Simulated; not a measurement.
# A two-dimensional sheet of SiCCl₂ of the chair type: a line through a two-coordinate scan, part 2 of 2

One line of a two-coordinate grid on a two-dimensional sheet of SiCCl₂ of the chair type (4 atoms in the cell): lattice constant a of the sheet (both vectors scaled alike) is varied, at thickness: height of Cl3 above Cl4, all heights scaled alike = 4.419 Å.

DFT PBE+D3(BJ), scalar-relativistic, plane waves, PAW. Earlier steps stand in the parts before.

### 7 Grid point (3.304 Å, 4.419 Å)

The input, input.yaml:

```yaml
crystal:
  lattice:
    - [3.304, 0.0, 0.0]
    - [-1.652, 2.8613479341, 0.0]
    - [0.0, 0.0, 32.0]
  atoms:
    - { symbol: C, position: [0.3333333333, 0.6666666667, 0.5074578858] }
    - { symbol: Si, position: [0.6666666667, 0.3333333333, 0.490354637] }
    - { symbol: Cl, position: [0.3333333333, 0.6666666667, 0.564671496] }
    - { symbol: Cl, position: [0.6666666667, 0.3333333333, 0.426577746] }
  periodic: [true, true, false]
basis:
  ecutwfc: 420
kpoints:
  mp_grid: { grid: [9, 9, 1] }
hamiltonian:
  xc: pbe
  dispersion: d3bj
scf:
  occupations: { method: gaussian, width: 0.02 }
output:
  forces: true
  stress: true
  eigenvalues: true
```

Launch:

```bash
> dft run input.yaml --threads 1 --pin off --max-ram 3072MiB --backend cpu --events-out ev --progress --plain --runs-dir out
```

The program printed:

```text
[... 36 lines left out ...]
SCF 1 converged in 8 iterations: F = -3047.530007 eV  dr2 = 4.48e-8
SCF converged after 8 iterations
Free energy (F): -3047.530007 eV
Harris-Foulkes:  -3047.530007 eV  (|F-HF|=1.45e-7)
Internal energy: -3047.530007 eV  (E = F + TS)
E sigma→0 (E₀):  -3047.530007 eV
Fermi energy:    -4.521683 eV
--- Per-component energies (eV) ---
  E_band       = -270.063008
  E_kinetic    = 451.786928
  E_local      = -27809.466400  (includes V_loc(G=0)·N_el)
  E_nonlocal   = 107.991574
  E_hartree    = 13665.698362
  E_xc         = -317.066087
  E_vxc        = -349.871592  (∫ρ·V_xc dr)
  E_paw        = -1929.739310  (= ΣΔE_a)
  E_vpaw       = -1.902485  (= ΣTr[D̂ρ^β])
  E_aug_tail   = 0.000193  (compensation charges beyond the density's cutoff)
  E_ewald      = 12783.993395
  E_disp       = -0.728661  (pairwise vdW)
  E_smearing   = -0.000000  (= −TS)
  E_closure    = -0.000000  (closes the sum)
  Σ components = -3047.530007   (vs F -3047.530007, Δ=0.00e0)
--- Forces (eV/Å), atoms counted from 1 ---
  atom   1  C     -0.00000000     0.00000000    -0.08878533
  atom   2  Si     0.00000000    -0.00000000     0.11348398
  atom   3  Cl     0.00000000    -0.00000000     0.00959570
  atom   4  Cl    -0.00000000     0.00000000    -0.03423800
  max |Σ_I F_I| component: 5.64e-5 eV/Å
--- 2D stress c σ (N/m, compression-positive) ---
       -2.639545       0.000000       0.000000
        0.000000      -2.639545       0.000000
        0.000000       0.000000       0.000000
  P = ½ c Tr σ = -2.6395 N/m
--- Band table (eV; the first three rows and the last of 12) ---
  k-point 0: bands = ["-22.5491", "-21.6582", "-17.9915", "-12.5319", "-9.8831", "-8.5009", "-8.5009", "-6.9857", "-6.9857", "-5.6258", "-5.6258", "-3.4177", "-2.5652", "-0.5588", "-0.0993"]
  k-point 1: bands = ["-22.4500", "-21.5827", "-17.8654", "-12.4720", "-9.9005", "-9.2349", "-8.6835", "-7.4085", "-7.0694", "-6.1424", "-5.7303", "-2.9887", "-2.2056", "-0.5216", "-0.2631"]
  k-point 2: bands = ["-22.1828", "-21.3826", "-17.5017", "-12.4165", "-10.6203", "-9.9594", "-9.0901", "-8.2790", "-7.2778", "-7.1960", "-5.9709", "-2.6806", "-1.9932", "-0.2541", "0.3180"]
  k-point 11: bands = ["-21.4297", "-20.8418", "-15.9411", "-13.7695", "-11.9077", "-10.7673", "-10.3985", "-9.3494", "-8.7640", "-8.0811", "-7.9491", "-1.5551", "-0.4776", "-0.1370", "1.1095"]
```

It took 7.2 s on 1 thread of Intel Xeon Platinum 8375C at 2.90GHz (Ice Lake), shared host; peak memory 0.47 GiB.

Read from this run: gap on the mesh 2.21 eV; ionisation potential 5.56 eV (top face), 5.69 eV (bottom face); electron affinity 3.36 eV (top face), 3.48 eV (bottom face).

### 8 Grid point (3.358 Å, 4.419 Å)

Changes to input.yaml since step 7:

```diff
@@ -2,4 +2,4 @@
   lattice:
-    - [3.304, 0.0, 0.0]
-    - [-1.652, 2.8613479341, 0.0]
+    - [3.358, 0.0, 0.0]
+    - [-1.679, 2.9081133059, 0.0]
     - [0.0, 0.0, 32.0]
```

Launch:

```bash
> dft run input.yaml --threads 1 --pin off --max-ram 3072MiB --backend cpu --events-out ev --progress --plain --runs-dir out
```

The program printed:

```text
Warning: RAYON_NUM_THREADS=1 ignored (pool sized by the plan → 1); use --threads N
[... 10 set-up lines as earlier in the session ...]
Crystal: 4 atoms, lattice volume = 312.494 Å³
Basis set: ecut = 420 eV, 6143 PW (Γ), exchange–correlation on 48×48×432 points (8 copies of the dense FFT grid, shifted against one another)
Bands: 15, of which v1, the nominal top of the filled ones, is band 11 counted from 1 (10 counted from 0)
[... 1 set-up line as earlier in the session ...]
Space group: P3m1 (ITA 156), of the structure as read, at distance tolerance 6.8e-5 Å
k-points: 12 of 81 (time reversal used)
[... 10 set-up lines as earlier in the session ...]
SCF iter   1: F=—  HF=-3047.466148 eV  |F-HF|=—  |Δ(HF+E_count)|=         —  Δρ=1.85e-3  dr2=5.86e-2  ethr=1.77e-3  ⟨swp⟩=14.2  Hψ=1938  notcnv=0
preconditioner: auto → none  [insulator: Δε(μ)=2.130 eV  Ē_g=11.208 eV  σ=0.020 eV  W_gap=1.00  n_scr=16 (ndim 8)  ℏωp=9.9 eV  f_vac=0.746  D(μ)=0.00/eV (n_scr^D=0)  ε∞_Penn≈1.8]
SCF iter   2: F=—  HF=-3047.491290 eV  |F-HF|=—  |Δ(HF+E_count)|=   2.51e-2  Δρ=3.12e-3  dr2=2.28e-1  ethr=2.66e-4  ⟨swp⟩=5.4  Hψ=585  notcnv=0  recentre
SCF iter   3: F=—  HF=-3047.456734 eV  |F-HF|=—  |Δ(HF+E_count)|=   3.46e-2  Δρ=8.28e-4  dr2=4.20e-3  ethr=2.66e-4  ⟨swp⟩=4.5  Hψ=463  notcnv=0
SCF iter   4: F=—  HF=-3047.456874 eV  |F-HF|=—  |Δ(HF+E_count)|=   1.39e-4  Δρ=2.00e-4  dr2=1.20e-4  ethr=1.91e-5  ⟨swp⟩=3.8  Hψ=449  notcnv=0
SCF iter   5: F=—  HF=-3047.457037 eV  |F-HF|=—  |Δ(HF+E_count)|=   1.63e-4  Δρ=9.98e-5  dr2=3.23e-5  ethr=5.48e-7  ⟨swp⟩=3.2  Hψ=445  notcnv=0
SCF iter   6: F=—  HF=-3047.457123 eV  |F-HF|=—  |Δ(HF+E_count)|=   8.59e-5  Δρ=3.71e-5  dr2=8.58e-6  ethr=1.47e-7  ⟨swp⟩=2.6  Hψ=323  notcnv=0
SCF iter   7: F=—  HF=-3047.457129 eV  |F-HF|=—  |Δ(HF+E_count)|=   6.40e-6  Δρ=1.68e-5  dr2=9.06e-7  ethr=3.90e-8  ⟨swp⟩=2.8  Hψ=326  notcnv=0
SCF iter   8: F=-3047.457131 eV  HF=-3047.457131 eV  |F-HF|=1.52e-7  |Δ(HF+E_count)|=   1.22e-6  Δρ=5.17e-6  dr2=5.36e-8  ethr=4.55e-10  ⟨swp⟩=9.3  Hψ=1298  notcnv=0
SCF 1 converged in 8 iterations: F = -3047.457131 eV  dr2 = 5.36e-8
SCF converged after 8 iterations
Free energy (F): -3047.457131 eV
Harris-Foulkes:  -3047.457131 eV  (|F-HF|=1.52e-7)
Internal energy: -3047.457131 eV  (E = F + TS)
E sigma→0 (E₀):  -3047.457131 eV
Fermi energy:    -4.692179 eV
--- Per-component energies (eV) ---
  E_band       = -270.074922
  E_kinetic    = 449.849146
  E_local      = -26954.643142  (includes V_loc(G=0)·N_el)
  E_nonlocal   = 107.716484
  E_hartree    = 13238.865976
  E_xc         = -316.394062
  E_vxc        = -348.970853  (∫ρ·V_xc dr)
  E_paw        = -1929.591717  (= ΣΔE_a)
  E_vpaw       = -1.750213  (= ΣTr[D̂ρ^β])
  E_aug_tail   = 0.000194  (compensation charges beyond the density's cutoff)
  E_ewald      = 12357.444154
  E_disp       = -0.704163  (pairwise vdW)
  E_smearing   = -0.000000  (= −TS)
  E_closure    = -0.000000  (closes the sum)
  Σ components = -3047.457131   (vs F -3047.457131, Δ=0.00e0)
--- Forces (eV/Å), atoms counted from 1 ---
  atom   1  C      0.00000000    -0.00000000    -0.14066445
  atom   2  Si     0.00000000     0.00000000     0.19460705
  atom   3  Cl     0.00000000     0.00000000     0.00855044
  atom   4  Cl    -0.00000000    -0.00000000    -0.06247053
  max |Σ_I F_I| component: 2.25e-5 eV/Å
--- 2D stress c σ (N/m, compression-positive) ---
       -4.772670       0.000000       0.000000
        0.000000      -4.772670       0.000000
        0.000000       0.000000       0.000000
  P = ½ c Tr σ = -4.7727 N/m
--- Band table (eV; the first three rows and the last of 12) ---
  k-point 0: bands = ["-22.4630", "-21.6381", "-17.8284", "-12.4863", "-9.8741", "-8.5798", "-8.5798", "-7.1734", "-7.1734", "-5.7194", "-5.7194", "-3.6651", "-2.6575", "-0.5844", "-0.3430"]
  k-point 1: bands = ["-22.3733", "-21.5712", "-17.7080", "-12.4387", "-9.8989", "-9.2789", "-8.7517", "-7.5518", "-7.2479", "-6.2220", "-5.8198", "-3.1120", "-2.4170", "-0.6662", "-0.3660"]
  k-point 2: bands = ["-22.1324", "-21.3950", "-17.3603", "-12.4199", "-10.5869", "-9.9722", "-9.1359", "-8.3355", "-7.4351", "-7.2166", "-6.0492", "-2.7825", "-2.1164", "-0.3736", "0.0955"]
  k-point 11: bands = ["-21.4631", "-20.9269", "-15.8792", "-13.7406", "-11.7766", "-10.7429", "-10.4276", "-9.3255", "-8.7578", "-8.0542", "-7.8849", "-1.5577", "-0.4823", "-0.2266", "0.6987"]
```

Run time: 9.5 s. Hardware: 1 thread of Intel Xeon Platinum 8375C at 2.90GHz (Ice Lake), shared host; peak memory 0.47 GiB.

From the log: gap on the mesh 2.05 eV; ionisation potential 5.68 eV (top face), 5.76 eV (bottom face); electron affinity 3.63 eV (top face), 3.70 eV (bottom face).

### 9 Point (3.412 Å, 4.419 Å)

Changes to input.yaml since step 8:

```diff
@@ -2,4 +2,4 @@
   lattice:
-    - [3.358, 0.0, 0.0]
-    - [-1.679, 2.9081133059, 0.0]
+    - [3.412, 0.0, 0.0]
+    - [-1.706, 2.9548786777, 0.0]
     - [0.0, 0.0, 32.0]
```

Launch:

```bash
> dft run input.yaml --threads 1 --pin off --max-ram 3072MiB --backend cpu --events-out ev --progress --plain --runs-dir out
```

The program printed:

```text
Warning: RAYON_NUM_THREADS=1 ignored (pool sized by the plan → 1); use --threads N
[... 10 set-up lines as earlier in the session ...]
Crystal: 4 atoms, lattice volume = 322.625 Å³
Basis set: ecut = 420 eV, 6323 PW (Γ), exchange–correlation on 48×48×432 points (8 copies of the dense FFT grid, shifted against one another)
Bands: 15, of which v1, the nominal top of the filled ones, is band 11 counted from 1 (10 counted from 0)
[... 1 set-up line as earlier in the session ...]
Space group: P3m1 (ITA 156), of the structure as read, at distance tolerance 6.9e-5 Å
k-points: 12 of 81 (time reversal used)
[... 10 set-up lines as earlier in the session ...]
SCF iter   1: F=—  HF=-3047.353817 eV  |F-HF|=—  |Δ(HF+E_count)|=         —  Δρ=1.95e-3  dr2=5.55e-2  ethr=1.77e-3  ⟨swp⟩=13.2  Hψ=1908  notcnv=0
preconditioner: auto → none  [insulator: Δε(μ)=1.913 eV  Ē_g=11.099 eV  σ=0.020 eV  W_gap=1.00  n_scr=16 (ndim 8)  ℏωp=9.7 eV  f_vac=0.746  D(μ)=0.00/eV (n_scr^D=0)  ε∞_Penn≈1.8]
SCF iter   2: F=—  HF=-3047.375793 eV  |F-HF|=—  |Δ(HF+E_count)|=   2.20e-2  Δρ=2.95e-3  dr2=2.00e-1  ethr=2.52e-4  ⟨swp⟩=5.1  Hψ=558  notcnv=0  recentre
SCF iter   3: F=—  HF=-3047.344907 eV  |F-HF|=—  |Δ(HF+E_count)|=   3.09e-2  Δρ=7.50e-4  dr2=3.70e-3  ethr=2.52e-4  ⟨swp⟩=4.5  Hψ=423  notcnv=0
SCF iter   4: F=—  HF=-3047.345155 eV  |F-HF|=—  |Δ(HF+E_count)|=   2.48e-4  Δρ=3.49e-4  dr2=6.71e-4  ethr=1.68e-5  ⟨swp⟩=3.6  Hψ=443  notcnv=0
SCF iter   5: F=—  HF=-3047.345233 eV  |F-HF|=—  |Δ(HF+E_count)|=   7.73e-5  Δρ=1.31e-4  dr2=4.33e-5  ethr=3.05e-6  ⟨swp⟩=3.2  Hψ=410  notcnv=0
SCF iter   6: F=—  HF=-3047.345358 eV  |F-HF|=—  |Δ(HF+E_count)|=   1.25e-4  Δρ=5.82e-5  dr2=6.53e-6  ethr=1.97e-7  ⟨swp⟩=2.7  Hψ=335  notcnv=0
SCF iter   7: F=—  HF=-3047.345376 eV  |F-HF|=—  |Δ(HF+E_count)|=   1.85e-5  Δρ=1.13e-5  dr2=2.51e-7  ethr=2.97e-8  ⟨swp⟩=3.1  Hψ=406  notcnv=0
SCF iter   8: F=-3047.345377 eV  HF=-3047.345377 eV  |F-HF|=9.52e-9  |Δ(HF+E_count)|=   9.96e-7  Δρ=1.85e-6  dr2=1.04e-8  ethr=4.55e-10  ⟨swp⟩=12.8  Hψ=1197  notcnv=0
SCF 1 converged in 8 iterations: F = -3047.345377 eV  dr2 = 1.04e-8
SCF converged after 8 iterations
Free energy (F): -3047.345377 eV
Harris-Foulkes:  -3047.345377 eV  (|F-HF|=9.52e-9)
Internal energy: -3047.345377 eV  (E = F + TS)
E sigma→0 (E₀):  -3047.345377 eV
Fermi energy:    -4.881196 eV
--- Per-component energies (eV) ---
  E_band       = -269.995532
  E_kinetic    = 448.060248
  E_local      = -26140.890598  (includes V_loc(G=0)·N_el)
  E_nonlocal   = 107.497466
  E_hartree    = 12832.533291
  E_xc         = -315.769898
  E_vxc        = -348.131483  (∫ρ·V_xc dr)
  E_paw        = -1929.451732  (= ΣΔE_a)
  E_vpaw       = -1.604391  (= ΣTr[D̂ρ^β])
  E_aug_tail   = 0.000195  (compensation charges beyond the density's cutoff)
  E_ewald      = 11951.356460
  E_disp       = -0.680809  (pairwise vdW)
  E_smearing   = -0.000000  (= −TS)
  E_closure    = -0.000000  (closes the sum)
  Σ components = -3047.345377   (vs F -3047.345377, Δ=0.00e0)
--- Forces (eV/Å), atoms counted from 1 ---
  atom   1  C      0.00000000     0.00000000    -0.15894611
  atom   2  Si     0.00000000    -0.00000000     0.24843386
  atom   3  Cl     0.00000000    -0.00000000    -0.00037962
  atom   4  Cl     0.00000000     0.00000000    -0.08911709
  max |Σ_I F_I| component: 8.96e-6 eV/Å
--- 2D stress c σ (N/m, compression-positive) ---
       -6.464454       0.000000       0.000000
        0.000000      -6.464454       0.000000
        0.000000       0.000000       0.000000
  P = ½ c Tr σ = -6.4645 N/m
--- Band table (eV; the first three rows and the last of 12) ---
  k-point 0: bands = ["-22.3828", "-21.6212", "-17.6671", "-12.4467", "-9.8652", "-8.6488", "-8.6488", "-7.3436", "-7.3436", "-5.7973", "-5.7973", "-3.9653", "-2.6781", "-0.6097", "-0.5663"]
  k-point 1: bands = ["-22.3017", "-21.5621", "-17.5520", "-12.4109", "-9.8963", "-9.3135", "-8.8104", "-7.6813", "-7.4097", "-6.2914", "-5.8940", "-3.3417", "-2.5017", "-0.8354", "-0.4280"]
  k-point 2: bands = ["-22.0849", "-21.4073", "-17.2194", "-12.4247", "-10.5484", "-9.9809", "-9.1731", "-8.3856", "-7.5779", "-7.2323", "-6.1135", "-2.9442", "-2.1756", "-0.5262", "-0.0750"]
  k-point 11: bands = ["-21.4896", "-21.0031", "-15.8147", "-13.7080", "-11.6468", "-10.7140", "-10.4490", "-9.3022", "-8.7515", "-8.0270", "-7.8204", "-1.5580", "-0.4896", "-0.3211", "0.3238"]
```

Wall time 11 s (1 thread of Intel Xeon Platinum 8375C at 2.90GHz (Ice Lake), shared host); peak memory 0.47 GiB.

From the log: gap on the mesh 1.83 eV; ionisation potential 5.78 eV (top face), 5.81 eV (bottom face); electron affinity 3.95 eV (top face), 3.98 eV (bottom face).

### 10 What came out

What follows sums up all 2 parts.

| lattice constant a of the sheet (both vectors scaled alike) (Å) | step | energy (meV/atom) | slope (meV/atom per Å) | band gap on the k-mesh (eV) |
| --- | --- | --- | --- | --- |
| 3.087 | 3 | 75 | −993 | 1.75 |
| 3.141 | 4 | 32 | −611 | 1.98 |
| 3.195 | 5 | 8 | −284 | 2.14 |
| 3.250 | 6 | 0 | 0 | 2.24 |
| 3.304 | 7 | 7 | 236 | 2.21 |
| 3.358 | 8 | 25 | 433 | 2.05 |
| 3.412 | 9 | 53 | 596 | 1.83 |

Energies count from the lowest point of the line. Slopes come from the forces (and the stress, where the cell changes), not from differences of energies.

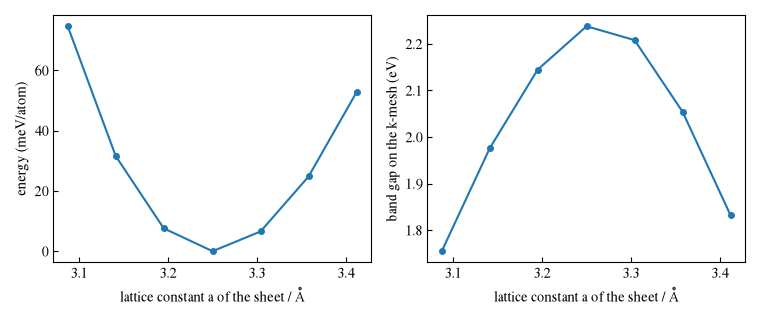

Energy and band gap on the k-mesh along the line.

What this shows: The lowest point of the line is at 3.250 Å. A fit to energies and slopes at the lowest point and its two neighbours puts the minimum at 3.2500 Å, with a curvature of about 4700 meV/atom per Å². The well is lopsided: two grid steps out, the energy rises by 32 meV/atom towards smaller values and 25 meV/atom towards larger ones. The highest point computed, at 3.087 Å, lies 75 meV/atom above the lowest. This is one cut through a surface in two coordinates; it holds the lowest point sampled, which need not be a minimum.

These are semilocal Kohn-Sham gaps, which aren't the measured quantity. Such gaps usually fall short of the measured ones.
